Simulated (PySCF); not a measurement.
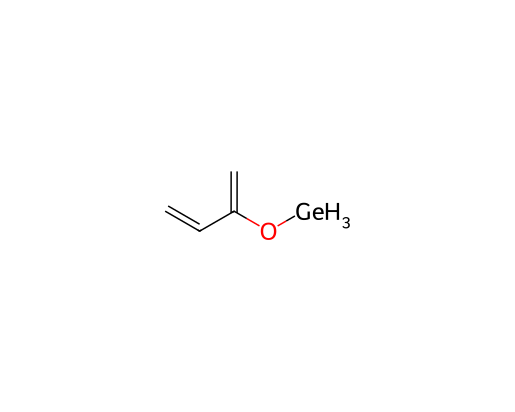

Figure drawn from computed geometries.

**Transcribe the drawing into SMILES.**

C=CC(=C)[O][GeH3]

**What is the molecular formula?**

C4H8GeO.

**An optimisation with PBE0-D3(BJ)/def2-SVP gave a structure of which point group?**

Cs. Other conformers may differ.

Cost: the PBE0-D3(BJ)/def2-SVP geometry optimisation behind this (14 atoms in its input) took 3.1 min of wall time on one thread (processor not recorded).
